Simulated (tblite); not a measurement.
C5H8N2O: geometry relaxation (part 1 of 3)

- system: C5H8N2O, SMILES CC(C)c1nnco1
- method: GFN2-xTB geometry optimisation, gas phase (tblite 0.8.0)

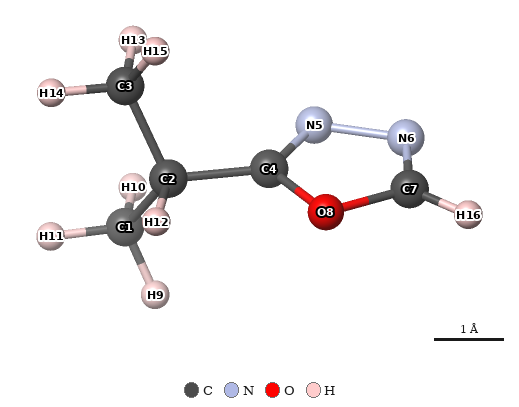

*The input geometry (ball-and-stick view, seen at a tilt; atoms are numbered from 1 in the order of the input).*

## Input file
```
{"job": {"kind": "relax", "xc": "GFN2-xTB", "basis": "xTB"}, "charge": 0, "multiplicity": 1}
C     -1.200000    -1.286400    -0.552700
C     -0.591300    -0.257000     0.387900
C     -1.469900     0.967600     0.529900
C      0.772600     0.131400    -0.075700
N      1.148700     0.703300    -1.180300
N      2.516700     0.834300    -1.118100
C      2.874900     0.327800     0.036300
O      1.831900    -0.144500     0.772100
H     -0.574600    -2.180600    -0.630800
H     -1.336100    -0.874900    -1.556500
H     -2.197400    -1.599700    -0.194300
H     -0.508400    -0.728900     1.390400
H     -1.618600     1.475800    -0.427800
H     -2.465300     0.695200     0.901800
H     -1.047800     1.707100     1.223800
H      3.857100     0.238200     0.482700
```

The first line tells a small driver script what to run in tblite; the rest is the geometry in Å.

Command:
```bash
OMP_NUM_THREADS=1 python <driver script> task.json out
```

## What the program printed
```
step      E/eV     max force
  0    -671.70817    1.851
  1    -671.80160    0.757
  2    -671.81251    0.359
  3    -671.81691    0.248
  4    -671.82436    0.204
  5    -671.82652    0.173
  6    -671.82816    0.078
  7    -671.82878    0.080
  8    -671.82952    0.090
  9    -671.83046    0.096
 10    -671.83161    0.086
 11    -671.83287    0.099
 12    -671.83426    0.094
 13    -671.83559    0.084
 14    -671.83665    0.070
 15    -671.83733    0.061
 16    -671.83771    0.040
 17    -671.83790    0.032
 18    -671.83800    0.028
 19    -671.83807    0.025
 20    -671.83813    0.017
 21    -671.83818    0.019
 22    -671.83825    0.021
 23    -671.83833    0.028
 24    -671.83845    0.031
 25    -671.83860    0.035
 26    -671.83873    0.028
 27    -671.83883    0.025
 28    -671.83891    0.026
 29    -671.83900    0.029
 30    -671.83906    0.024
 31    -671.83911    0.015
 32    -671.83915    0.017
 33    -671.83921    0.025
 34    -671.83928    0.031
 35    -671.83934    0.020
 36    -671.83938    0.016
 37    -671.83940    0.014
 38    -671.83942    0.019
 39    -671.83945    0.023
 40    -671.83949    0.016
 41    -671.83951    0.014
 42    -671.83954    0.013
 43    -671.83957    0.016
 44    -671.83959    0.013
 45    -671.83961    0.012
 46    -671.83962    0.010
 47    -671.83963    0.010
```

## Trajectory as extended XYZ (Å, eV, eV/Å), 48 frames, from step=0 to step=47
```
16
Properties=species:S:1:pos:R:3:forces:R:3 step=0 energy=-671.70817
C    -1.2000   -1.2864   -0.5527   -0.5860  -0.3730  -0.3760
C    -0.5913   -0.2570    0.3879    0.0780  -0.3100   0.4190
C    -1.4699    0.9676    0.5299   -0.6200   0.8060  -0.0070
C     0.7726    0.1314   -0.0757    0.3820  -0.1040   0.2930
N     1.1487    0.7033   -1.1803    0.7980  -0.3990   0.9800
N     2.5167    0.8343   -1.1181   -0.5340  -0.7840   1.5500
C     2.8749    0.3278    0.0363   -0.4060   0.1930  -0.4490
O     1.8319   -0.1445    0.7721   -0.0760   0.7720  -1.6810
H    -0.5746   -2.1806   -0.6308   -0.0780   0.2020   0.0480
H    -1.3361   -0.8749   -1.5565    0.1390   0.0050   0.1790
H    -2.1974   -1.5997   -0.1943    0.4930   0.1690  -0.0520
H    -0.5084   -0.7289    1.3904    0.2510   0.2170  -0.3910
H    -1.6186    1.4758   -0.4278    0.1630  -0.1820   0.0810
H    -2.4653    0.6952    0.9018    0.2910  -0.0510  -0.0340
H    -1.0478    1.7071    1.2238   -0.0200  -0.3080  -0.1540
H     3.8571    0.2382    0.4827   -0.2750   0.1450  -0.4040
16
Properties=species:S:1:pos:R:3:forces:R:3 step=1 energy=-671.80160
C    -1.2084   -1.2917   -0.5581   -0.0350  -0.0380  -0.0640
C    -0.5902   -0.2614    0.3939   -0.1280   0.0780  -0.1130
C    -1.4788    0.9791    0.5298   -0.0920   0.1000  -0.0120
C     0.7780    0.1299   -0.0715   -0.2170  -0.2530   0.4240
N     1.1601    0.6976   -1.1663    0.1440  -0.0660   0.1250
N     2.5090    0.8231   -1.0960   -0.1460   0.1080  -0.2300
C     2.8691    0.3305    0.0299    0.3830  -0.2230   0.6140
O     1.8308   -0.1334    0.7481   -0.1220   0.0790  -0.2250
H    -0.5758   -2.1777   -0.6302   -0.0590   0.0980   0.0110
H    -1.3341   -0.8748   -1.5540    0.0890   0.0590   0.0140
H    -2.1903   -1.5972   -0.1950    0.1170   0.0410   0.0370
H    -0.5048   -0.7258    1.3848    0.2270   0.0690  -0.0860
H    -1.6163    1.4732   -0.4266    0.1030  -0.0430  -0.1130
H    -2.4612    0.6945    0.9013    0.0440  -0.0510   0.0340
H    -1.0481    1.7027    1.2216    0.0260  -0.0990  -0.0150
H     3.8531    0.2403    0.4770   -0.3320   0.1390  -0.4030
16
Properties=species:S:1:pos:R:3:forces:R:3 step=2 energy=-671.81251
C    -1.2101   -1.2930   -0.5598    0.0620   0.0800  -0.0030
C    -0.5920   -0.2609    0.3930   -0.1750   0.0590  -0.0740
C    -1.4814    0.9823    0.5297    0.0130  -0.0470  -0.0520
C     0.7755    0.1259   -0.0646   -0.0290  -0.0220  -0.0020
N     1.1639    0.6958   -1.1625   -0.0420  -0.0790   0.1130
N     2.5058    0.8232   -1.0964    0.0550  -0.0570   0.1630
C     2.8741    0.3276    0.0382   -0.2970   0.0710  -0.1890
O     1.8289   -0.1307    0.7414   -0.0140  -0.1450   0.2790
H    -0.5768   -2.1758   -0.6299   -0.0200   0.0370   0.0010
H    -1.3324   -0.8739   -1.5534    0.0680   0.0650  -0.0330
H    -2.1876   -1.5963   -0.1946    0.0040   0.0050   0.0550
H    -0.5009   -0.7243    1.3827    0.1740   0.0460  -0.0430
H    -1.6144    1.4722   -0.4282    0.0770  -0.0120  -0.1280
H    -2.4599    0.6936    0.9018   -0.0240  -0.0430   0.0440
H    -1.0477    1.7006    1.2210    0.0400  -0.0350   0.0230
H     3.8476    0.2426    0.4701    0.1070   0.0770  -0.1520
16
Properties=species:S:1:pos:R:3:forces:R:3 step=3 energy=-671.81691
C    -1.2095   -1.2922   -0.5601    0.0080   0.0650  -0.0110
C    -0.5946   -0.2600    0.3918   -0.0660   0.0210  -0.0170
C    -1.4816    0.9821    0.5290   -0.0160  -0.0100  -0.0520
C     0.7746    0.1249   -0.0633   -0.0100  -0.0110  -0.0060
N     1.1639    0.6945   -1.1605   -0.0920  -0.0640   0.0760
N     2.5059    0.8226   -1.0947   -0.0110  -0.0220   0.0680
C     2.8714    0.3279    0.0375   -0.1380   0.0030  -0.0110
O     1.8283   -0.1322    0.7439   -0.0270  -0.1160   0.2170
H    -0.5773   -2.1750   -0.6299   -0.0030   0.0260   0.0010
H    -1.3313   -0.8729   -1.5538    0.0610   0.0600  -0.0330
H    -2.1871   -1.5961   -0.1938    0.0130   0.0100   0.0380
H    -0.4980   -0.7235    1.3819    0.1400   0.0490  -0.0530
H    -1.6131    1.4719   -0.4301    0.0680  -0.0180  -0.0960
H    -2.4601    0.6929    0.9024   -0.0150  -0.0290   0.0280
H    -1.0471    1.6998    1.2213    0.0320  -0.0390   0.0080
H     3.8479    0.2441    0.4669    0.0560   0.0740  -0.1580
16
Properties=species:S:1:pos:R:3:forces:R:3 step=4 energy=-671.82436
C    -1.2093   -1.2891   -0.5616   -0.0410   0.0090  -0.0100
C    -0.6007   -0.2579    0.3896    0.1650  -0.0190   0.0420
C    -1.4836    0.9828    0.5259   -0.0200   0.0200  -0.0150
C     0.7722    0.1217   -0.0595   -0.0230  -0.0320   0.0720
N     1.1616    0.6897   -1.1536   -0.1290   0.0180  -0.0810
N     2.5043    0.8211   -1.0901   -0.1380  -0.0170   0.0090
C     2.8646    0.3271    0.0397    0.0540  -0.0770   0.1810
O     1.8258   -0.1375    0.7531   -0.0110  -0.0140   0.0210
H    -0.5783   -2.1723   -0.6297    0.0210   0.0170  -0.0040
H    -1.3268   -0.8689   -1.5553    0.0300   0.0480  -0.0300
H    -2.1849   -1.5950   -0.1912   -0.0060   0.0170  -0.0070
H    -0.4874   -0.7199    1.3778    0.0370   0.0230  -0.0080
H    -1.6081    1.4704   -0.4368    0.0310  -0.0220  -0.0220
H    -2.4603    0.6906    0.9045   -0.0050   0.0160  -0.0210
H    -1.0450    1.6965    1.2216    0.0020  -0.0340  -0.0320
H     3.8484    0.2496    0.4541    0.0330   0.0470  -0.0950
16
Properties=species:S:1:pos:R:3:forces:R:3 step=5 energy=-671.82652
C    -1.2097   -1.2878   -0.5624   -0.0200   0.0040  -0.0070
C    -0.6008   -0.2573    0.3892    0.1270  -0.0340   0.0570
C    -1.4846    0.9834    0.5246    0.0090  -0.0040  -0.0090
C     0.7708    0.1198   -0.0566    0.0320   0.0160  -0.0080
N     1.1590    0.6881   -1.1520   -0.1140  -0.0100  -0.0060
N     2.5016    0.8198   -1.0873   -0.1420  -0.0120  -0.0110
C     2.8620    0.3260    0.0424    0.0760  -0.0610   0.1430
O     1.8247   -0.1397    0.7567   -0.0280   0.0060  -0.0180
H    -0.5784   -2.1709   -0.6297    0.0220   0.0130  -0.0100
H    -1.3246   -0.8666   -1.5563    0.0170   0.0370  -0.0140
H    -2.1842   -1.5943   -0.1902   -0.0180   0.0210  -0.0210
H    -0.4826   -0.7182    1.3762   -0.0030   0.0010   0.0290
H    -1.6056    1.4695   -0.4399    0.0150  -0.0220   0.0060
H    -2.4604    0.6899    0.9050   -0.0020   0.0280  -0.0400
H    -1.0442    1.6946    1.2212   -0.0050  -0.0140  -0.0360
H     3.8494    0.2526    0.4476    0.0340   0.0310  -0.0560
16
Properties=species:S:1:pos:R:3:forces:R:3 step=6 energy=-671.82816
C    -1.2100   -1.2864   -0.5631    0.0080   0.0020   0.0040
C    -0.5994   -0.2573    0.3897    0.0450  -0.0330   0.0390
C    -1.4850    0.9834    0.5231    0.0360  -0.0320  -0.0010
C     0.7705    0.1187   -0.0547   -0.0220  -0.0150   0.0410
N     1.1548    0.6861   -1.1499   -0.0370   0.0110  -0.0170
N     2.4967    0.8182   -1.0844   -0.0590  -0.0170   0.0130
C     2.8601    0.3243    0.0463    0.0210  -0.0040   0.0020
O     1.8231   -0.1417    0.7600   -0.0080   0.0180  -0.0290
H    -0.5782   -2.1693   -0.6299    0.0170   0.0080  -0.0160
H    -1.3222   -0.8637   -1.5575    0.0070   0.0250   0.0110
H    -2.1840   -1.5933   -0.1897   -0.0170   0.0280  -0.0360
H    -0.4782   -0.7167    1.3755   -0.0290  -0.0240   0.0680
H    -1.6030    1.4682   -0.4426    0.0050  -0.0240   0.0230
H    -2.4607    0.6898    0.9046    0.0060   0.0330  -0.0560
H    -1.0435    1.6927    1.2203   -0.0080   0.0100  -0.0310
H     3.8513    0.2558    0.4408    0.0360   0.0140  -0.0150
16
Properties=species:S:1:pos:R:3:forces:R:3 step=7 energy=-671.82878
C    -1.2099   -1.2860   -0.5632    0.0200   0.0010   0.0060
C    -0.5979   -0.2579    0.3906   -0.0290  -0.0350   0.0400
C    -1.4844    0.9828    0.5228    0.0360  -0.0320   0.0020
C     0.7700    0.1182   -0.0534    0.0030   0.0030   0.0020
N     1.1528    0.6859   -1.1499   -0.0140  -0.0160   0.0460
N     2.4943    0.8174   -1.0833   -0.0150   0.0000  -0.0110
C     2.8599    0.3237    0.0473   -0.0040   0.0140  -0.0410
O     1.8226   -0.1419    0.7604   -0.0030   0.0090  -0.0080
H    -0.5778   -2.1687   -0.6302    0.0100   0.0070  -0.0180
H    -1.3215   -0.8625   -1.5576    0.0080   0.0230   0.0220
H    -2.1843   -1.5925   -0.1903   -0.0100   0.0290  -0.0360
H    -0.4776   -0.7168    1.3767   -0.0310  -0.0290   0.0680
H    -1.6023    1.4674   -0.4429    0.0090  -0.0250   0.0150
H    -2.4607    0.6904    0.9034    0.0070   0.0250  -0.0520
H    -1.0434    1.6924    1.2194   -0.0040   0.0170  -0.0230
H     3.8527    0.2569    0.4388    0.0180   0.0100  -0.0120
16
Properties=species:S:1:pos:R:3:forces:R:3 step=8 energy=-671.82952
C    -1.2095   -1.2855   -0.5632    0.0210  -0.0020   0.0080
C    -0.5967   -0.2594    0.3926   -0.0720  -0.0270   0.0340
C    -1.4830    0.9815    0.5224    0.0190  -0.0160   0.0060
C     0.7696    0.1177   -0.0521   -0.0090  -0.0130   0.0200
N     1.1501    0.6853   -1.1490    0.0150  -0.0160   0.0510
N     2.4912    0.8167   -1.0826    0.0330   0.0110  -0.0220
C     2.8598    0.3233    0.0479   -0.0290   0.0310  -0.0790
O     1.8221   -0.1420    0.7609    0.0240  -0.0010   0.0170
H    -0.5771   -2.1680   -0.6311    0.0020   0.0020  -0.0190
H    -1.3205   -0.8606   -1.5573    0.0140   0.0230   0.0300
H    -2.1849   -1.5910   -0.1917    0.0000   0.0240  -0.0350
H    -0.4778   -0.7175    1.3793   -0.0300  -0.0300   0.0550
H    -1.6013    1.4660   -0.4428    0.0200  -0.0260  -0.0030
H    -2.4605    0.6917    0.9010    0.0020   0.0120  -0.0390
H    -1.0435    1.6925    1.2180    0.0050   0.0210  -0.0100
H     3.8545    0.2583    0.4365   -0.0130   0.0070  -0.0140
16
Properties=species:S:1:pos:R:3:forces:R:3 step=9 energy=-671.83046
C    -1.2086   -1.2850   -0.5630    0.0140  -0.0040   0.0100
C    -0.5963   -0.2619    0.3959   -0.0850  -0.0110   0.0280
C    -1.4810    0.9796    0.5221   -0.0090   0.0120   0.0090
C     0.7687    0.1166   -0.0496    0.0060  -0.0170   0.0210
N     1.1468    0.6844   -1.1473    0.0250  -0.0220   0.0570
N     2.4878    0.8160   -1.0824    0.0530   0.0240  -0.0380
C     2.8594    0.3233    0.0474   -0.0350   0.0360  -0.0820
O     1.8220   -0.1421    0.7616    0.0530  -0.0100   0.0360
H    -0.5761   -2.1671   -0.6325   -0.0070  -0.0070  -0.0180
H    -1.3190   -0.8577   -1.5563    0.0230   0.0260   0.0330
H    -2.1856   -1.5887   -0.1943    0.0040   0.0090  -0.0290
H    -0.4787   -0.7190    1.3839   -0.0320  -0.0290   0.0290
H    -1.5995    1.4637   -0.4429    0.0370  -0.0260  -0.0290
H    -2.4603    0.6935    0.8971   -0.0120  -0.0050  -0.0150
H    -1.0435    1.6930    1.2159    0.0140   0.0210   0.0060
H     3.8564    0.2603    0.4329   -0.0490   0.0030  -0.0180
16
Properties=species:S:1:pos:R:3:forces:R:3 step=10 energy=-671.83161
C    -1.2074   -1.2843   -0.5626    0.0020  -0.0040   0.0110
C    -0.5968   -0.2654    0.4009   -0.0520   0.0130   0.0180
C    -1.4787    0.9775    0.5218   -0.0390   0.0400   0.0100
C     0.7676    0.1146   -0.0456    0.0210  -0.0230   0.0330
N     1.1427    0.6828   -1.1439    0.0190  -0.0180   0.0350
N     2.4837    0.8155   -1.0828    0.0430   0.0280  -0.0430
C     2.8586    0.3236    0.0460   -0.0240   0.0310  -0.0620
O     1.8227   -0.1424    0.7632    0.0770  -0.0120   0.0370
H    -0.5749   -2.1659   -0.6347   -0.0160  -0.0180  -0.0130
H    -1.3163   -0.8531   -1.5544    0.0350   0.0310   0.0310
H    -2.1865   -1.5854   -0.1983    0.0010  -0.0140  -0.0190
H    -0.4803   -0.7215    1.3903   -0.0390  -0.0250  -0.0040
H    -1.5963    1.4600   -0.4437    0.0550  -0.0250  -0.0550
H    -2.4604    0.6959    0.8917   -0.0320  -0.0190   0.0150
H    -1.0431    1.6939    1.2132    0.0200   0.0170   0.0220
H     3.8579    0.2631    0.4275   -0.0710  -0.0020  -0.0150
16
Properties=species:S:1:pos:R:3:forces:R:3 step=11 energy=-671.83287
C    -1.2061   -1.2836   -0.5620   -0.0080   0.0000   0.0110
C    -0.5981   -0.2690    0.4069    0.0040   0.0360   0.0070
C    -1.4768    0.9759    0.5215   -0.0540   0.0550   0.0070
C     0.7667    0.1119   -0.0400    0.0370  -0.0200   0.0360
N     1.1382    0.6805   -1.1394   -0.0040  -0.0140   0.0080
N     2.4793    0.8153   -1.0839    0.0020   0.0240  -0.0390
C     2.8574    0.3245    0.0435    0.0030   0.0200  -0.0250
O     1.8250   -0.1430    0.7656    0.0810  -0.0090   0.0190
H    -0.5739   -2.1649   -0.6375   -0.0250  -0.0260  -0.0060
H    -1.3124   -0.8472   -1.5516    0.0440   0.0350   0.0220
H    -2.1876   -1.5818   -0.2032   -0.0050  -0.0390  -0.0090
H    -0.4827   -0.7247    1.3976   -0.0500  -0.0170  -0.0350
H    -1.5914    1.4552   -0.4458    0.0680  -0.0220  -0.0680
H    -2.4611    0.6982    0.8857   -0.0450  -0.0240   0.0420
H    -1.0423    1.6952    1.2106    0.0160   0.0100   0.0320
H     3.8582    0.2665    0.4207   -0.0640  -0.0070  -0.0050
16
Properties=species:S:1:pos:R:3:forces:R:3 step=12 energy=-671.83426
C    -1.2047   -1.2827   -0.5612   -0.0140   0.0080   0.0100
C    -0.5995   -0.2724    0.4137    0.0560   0.0470  -0.0060
C    -1.4757    0.9751    0.5212   -0.0480   0.0480   0.0000
C     0.7664    0.1084   -0.0331    0.0400  -0.0110   0.0340
N     1.1330    0.6776   -1.1340   -0.0310  -0.0100  -0.0180
N     2.4743    0.8155   -1.0856   -0.0480   0.0130  -0.0240
C     2.8560    0.3258    0.0402    0.0320   0.0080   0.0100
O     1.8289   -0.1437    0.7685    0.0600   0.0000  -0.0100
H    -0.5733   -2.1642   -0.6408   -0.0330  -0.0270   0.0050
H    -1.3072   -0.8398   -1.5481    0.0500   0.0340   0.0120
H    -2.1888   -1.5787   -0.2088   -0.0090  -0.0580   0.0010
H    -0.4863   -0.7286    1.4049   -0.0590  -0.0070  -0.0560
H    -1.5844    1.4494   -0.4494    0.0710  -0.0190  -0.0590
H    -2.4627    0.7004    0.8800   -0.0430  -0.0160   0.0570
H    -1.0411    1.6967    1.2082    0.0000   0.0010   0.0320
H     3.8576    0.2701    0.4129   -0.0240  -0.0110   0.0120
16
Properties=species:S:1:pos:R:3:forces:R:3 step=13 energy=-671.83559
C    -1.2034   -1.2816   -0.5601   -0.0130   0.0150   0.0060
C    -0.6003   -0.2747    0.4201    0.0710   0.0390  -0.0160
C    -1.4755    0.9752    0.5209   -0.0230   0.0220  -0.0080
C     0.7669    0.1048   -0.0258    0.0260   0.0020   0.0210
N     1.1275    0.6744   -1.1287   -0.0480  -0.0070  -0.0280
N     2.4687    0.8159   -1.0877   -0.0770   0.0000  -0.0050
C     2.8550    0.3275    0.0367    0.0480   0.0010   0.0250
O     1.8339   -0.1445    0.7712    0.0230   0.0080  -0.0350
H    -0.5735   -2.1641   -0.6439   -0.0380  -0.0180   0.0160
H    -1.3010   -0.8319   -1.5444    0.0480   0.0270   0.0020
H    -2.1901   -1.5768   -0.2143   -0.0030  -0.0620   0.0070
H    -0.4911   -0.7326    1.4110   -0.0600   0.0030  -0.0580
H    -1.5762    1.4433   -0.4542    0.0600  -0.0130  -0.0300
H    -2.4651    0.7022    0.8755   -0.0200   0.0010   0.0530
H    -1.0400    1.6983    1.2065   -0.0230  -0.0080   0.0220
H     3.8566    0.2735    0.4056    0.0300  -0.0100   0.0260
16
Properties=species:S:1:pos:R:3:forces:R:3 step=14 energy=-671.83665
C    -1.2026   -1.2805   -0.5591   -0.0070   0.0160  -0.0010
C    -0.6002   -0.2756    0.4247    0.0400   0.0160  -0.0180
C    -1.4758    0.9757    0.5206    0.0080  -0.0070  -0.0110
C     0.7679    0.1021   -0.0200    0.0000   0.0100   0.0050
N     1.1227    0.6717   -1.1250   -0.0430  -0.0050  -0.0200
N     2.4634    0.8164   -1.0896   -0.0650  -0.0070   0.0070
C     2.8549    0.3291    0.0338    0.0410   0.0000   0.0160
O     1.8384   -0.1450    0.7728   -0.0110   0.0100  -0.0390
H    -0.5745   -2.1644   -0.6459   -0.0360  -0.0050   0.0250
H    -1.2953   -0.8254   -1.5414    0.0390   0.0170  -0.0040
H    -2.1911   -1.5767   -0.2183    0.0080  -0.0480   0.0090
H    -0.4961   -0.7356    1.4146   -0.0500   0.0090  -0.0410
H    -1.5687    1.4384   -0.4585    0.0410  -0.0060   0.0030
H    -2.4674    0.7035    0.8732    0.0130   0.0180   0.0340
H    -1.0397    1.6994    1.2059   -0.0410  -0.0120   0.0100
H     3.8563    0.2758    0.4007    0.0650  -0.0050   0.0260
```

Cost: the GFN2-xTB geometry optimisation behind this (16 atoms in its input) took 0.2 s (wall time) on one thread of Arm Neoverse V2, with a peak memory of 0.18 GiB. The host was shared, so the time is rough.
